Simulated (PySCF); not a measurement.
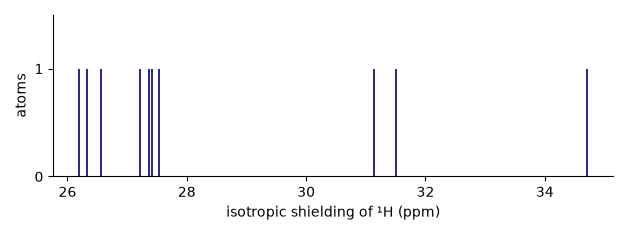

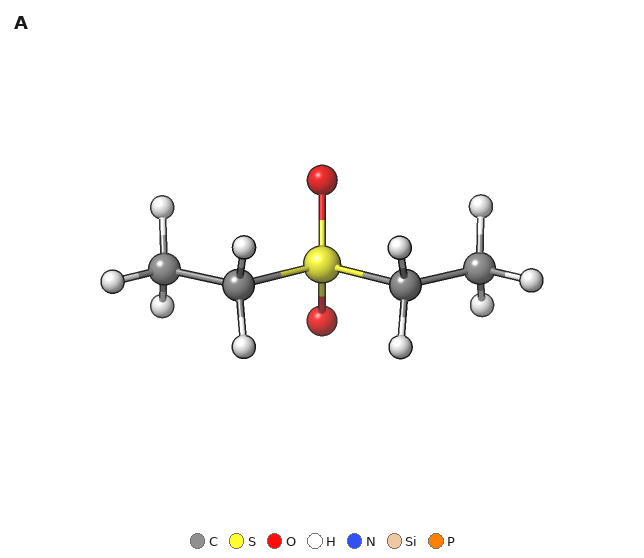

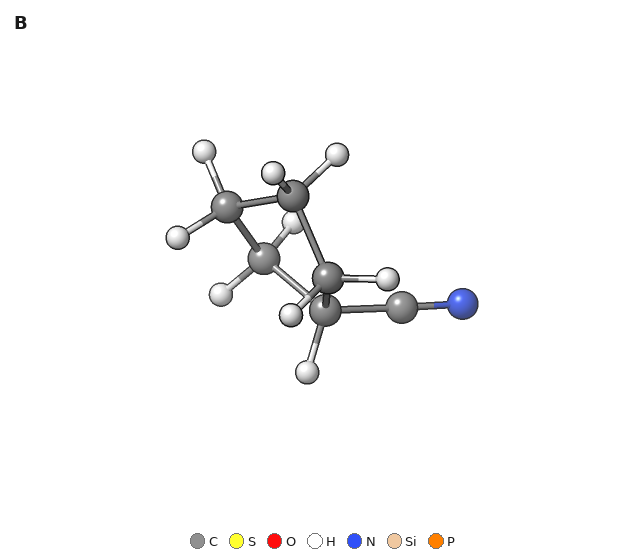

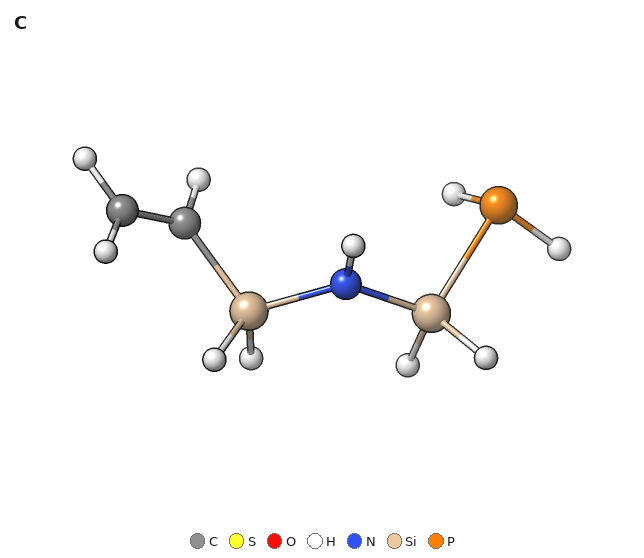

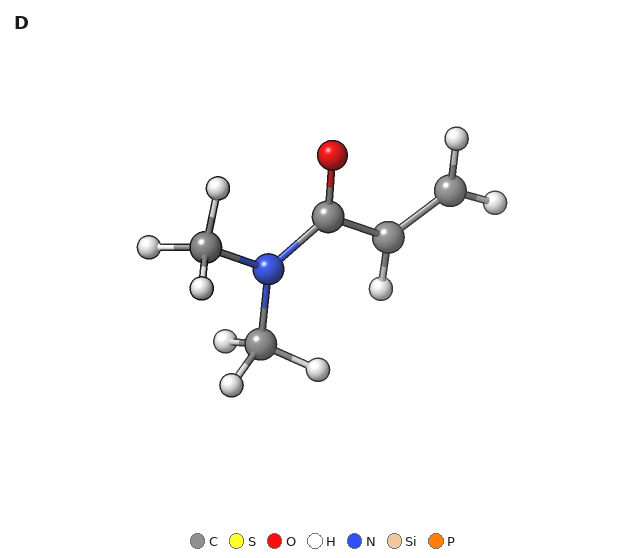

The sticks are computed shieldings of one of the molecules, for one fixed geometry (PBE0-D3(BJ)/def2-SVP) with near-equal lines merged to their mean. Low shielding means a high chemical shift. Method: GIAO PBE0/pcSseg-0 NMR shielding, non-relativistic, gas phase (PySCF 2.14.0).

Match the spectrum to a structure.

Answer. C, `C=C[SiH2]N[SiH2]P`. Its 10 H atoms give lines at 26.19, 26.32, 26.56, 27.22, 27.37, 27.42, 27.54, 31.13, 31.50, 34.72 ppm.

Cost: 4 timed runs behind this (PBE0/pcSseg-0 NMR shielding; inputs of 16 to 17 atoms) needed 6.9 to 8.4 s of wall time each, on one thread (processor not recorded).
